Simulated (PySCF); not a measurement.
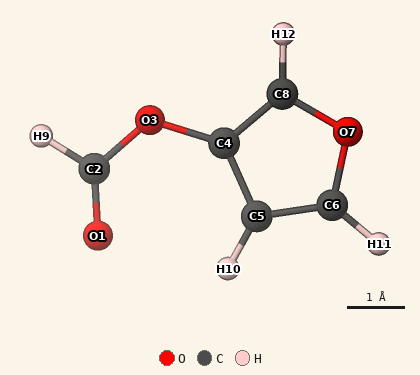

**Figure 1.** The input geometry (ball-and-stick view, seen on its broad side; atoms are numbered from 1 in the order of the input).

# NMR shielding calculation, with input and output: C5H4O3

System: C5H4O3, SMILES O=COc1ccoc1.
Method: GIAO PBE/cc-pVDZ NMR shielding, non-relativistic, gas phase (PySCF 2.14.0).

The geometry comes from this level: GFN2-xTB. It belongs to a series of runs on one base structure; here: PBE/cc-pVDZ; grid level 1. Figures and captions count atoms from 1; the log counts them from 0 in places.

## Input file
```
{"job": {"kind": "nmr", "xc": "PBE", "basis": "cc-pVDZ", "pop": true, "grid": 1}, "charge": 0, "multiplicity": 1}
O      1.705049    -0.805562    -1.721453
C      2.100489    -0.814335    -0.595412
O      1.454916    -0.460573     0.507461
C      0.153612    -0.008554     0.474862
C     -0.737407     0.175472    -0.616859
C     -1.886421     0.642088    -0.057556
O     -1.766773     0.755787     1.273436
C     -0.529777     0.362083     1.601375
H      3.112846    -1.134378    -0.292968
H     -0.537582    -0.014469    -1.649999
H     -2.825170     0.920334    -0.492864
H     -0.242584     0.381420     2.632210
```

The first line tells a small driver script what to run in PySCF; the rest is the geometry in Å.

Machine: 1 CPU thread, shared host.

Launched with:
```bash
OMP_NUM_THREADS=1 python <driver script> task.json out
```

## What the program printed
```
final grid: 51328 points
cycle   1  E = -417.9465787315  dE =  1.658e+00  |g| = 9.744e-01  |ddm| = 7.483e+00
cycle   2  E = -416.9766483724  dE =  9.699e-01  |g| = 2.340e+00  |ddm| = 3.890e+00
cycle   3  E = -418.0646044080  dE = -1.088e+00  |g| = 5.675e-01  |ddm| = 2.966e+00
cycle   4  E = -418.1270987101  dE = -6.249e-02  |g| = 1.741e-01  |ddm| = 8.340e-01
cycle   5  E = -418.1321432366  dE = -5.045e-03  |g| = 5.996e-02  |ddm| = 2.770e-01
cycle   6  E = -418.1329057401  dE = -7.625e-04  |g| = 1.959e-02  |ddm| = 1.131e-01
cycle   7  E = -418.1329907995  dE = -8.506e-05  |g| = 8.641e-03  |ddm| = 4.045e-02
cycle   8  E = -418.1330093549  dE = -1.856e-05  |g| = 2.489e-03  |ddm| = 1.521e-02
cycle   9  E = -418.1330107956  dE = -1.441e-06  |g| = 7.864e-04  |ddm| = 4.608e-03
cycle  10  E = -418.1330108890  dE = -9.337e-08  |g| = 4.584e-04  |ddm| = 1.399e-03
cycle  11  E = -418.1330109175  dE = -2.852e-08  |g| = 3.020e-04  |ddm| = 8.850e-04
cycle  12  E = -418.1330109375  dE = -2.002e-08  |g| = 3.718e-05  |ddm| = 3.934e-04
cycle  13  E = -418.1330109377  dE = -1.813e-10  |g| = 2.506e-05  |ddm| = 8.163e-05
converged SCF energy = -418.1330109377

GIAO shielding tensors (ppm)
atom      isotropic    diamagn.    paramagn.     s11        s22        s33       span
  0 O      -69.256     401.907    -471.163   -328.529   -167.474    288.235    616.764
  1 C       48.634     253.207    -204.573    -41.516     85.481    101.938    143.454
  2 O      124.229     395.881    -271.652    -39.663    151.804    260.547    300.210
  3 C       55.018     256.617    -201.599     -2.209     53.582    113.681    115.890
  4 C       89.490     256.590    -167.101     19.748     81.325    167.397    147.649
  5 C       61.435     259.111    -197.677     -2.452     65.502    121.254    123.707
  6 O       80.468     394.417    -313.949    -62.657      6.578    297.481    360.137
  7 C       71.573     259.355    -187.782     20.926     67.479    126.314    105.388
  8 H       23.439      27.147      -3.708     18.214     23.769     28.334     10.120
  9 H       23.932      34.776     -10.844     19.859     24.144     27.794      7.935
 10 H       24.527      31.585      -7.058     21.779     25.747     26.054      4.275
 11 H       24.385      32.239      -7.854     21.929     24.941     26.285      4.356
```

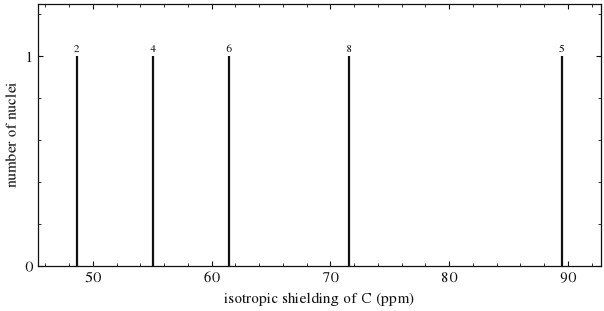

**Figure 2.** Isotropic shieldings of the carbon nuclei in this fixed geometry, labelled by atom number; shielding grows to the right, so chemical shift grows to the left. The least shielded is C2 (48.6 ppm), the most shielded C5 (89.5 ppm).

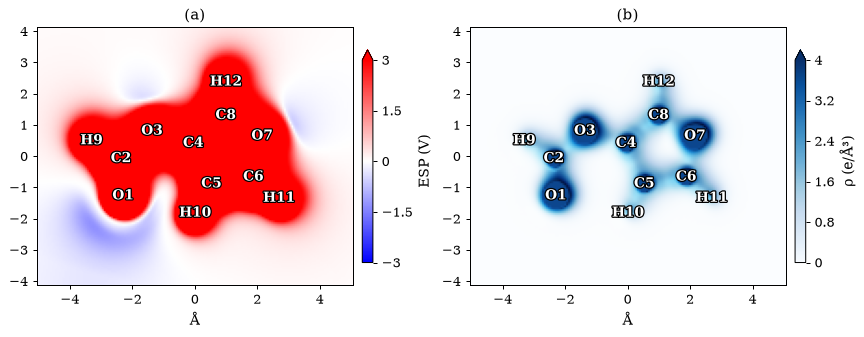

**Figure 3.** (a) molecular electrostatic potential; (b) electron density on the molecular plane. The section cuts through O, C and H sites. C–O (1.19 Å): ρ at the midpoint is about 3.4 e/Å³. C–C (1.36 Å): ρ is about 2.2 e/Å³ halfway. C–H (1.07 Å): ρ at the midpoint is about 2 e/Å³.

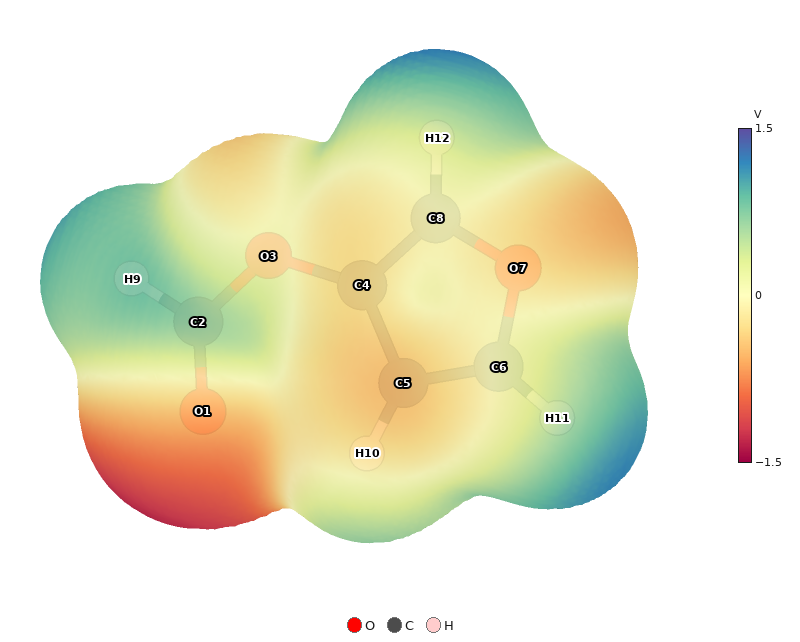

**Figure 4.** The electrostatic potential painted on the density surface at 0.002 e/bohr³, seen at a tilt; red is negative and blue positive.

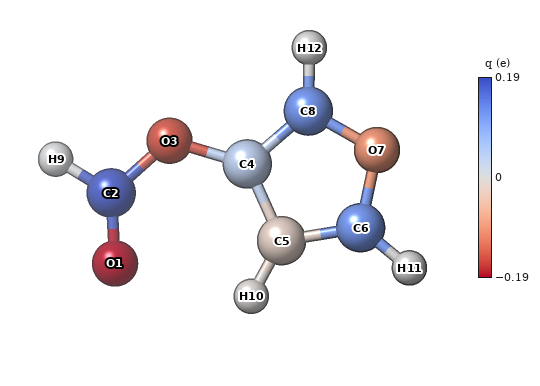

**Figure 5.** Mulliken charges, as the colour of each atom (ball-and-stick view, seen on its broad side; atoms are numbered from 1 in the order of the input). By element: O −0.19 to −0.09, C −0.02 to +0.18 and H 0.00 e.

## Results in brief

| quantity | value |
| --- | --- |
| outcome | converged |
| total energy | −418.133011 hartree |
| HOMO | −5.53 eV |
| LUMO | −1.16 eV |
| dipole moment | 1.26 D |
| isotropic shielding, O | −69.3 to 124.2 ppm |
| isotropic shielding, C | 48.6 to 89.5 ppm |
| isotropic shielding, H | 23.4 to 24.5 ppm |
| wall time | 64 s |
| peak memory | 0.55 GiB |

## Notes

Settings chosen away from the usual ones: PBE/cc-pVDZ; grid level 1.
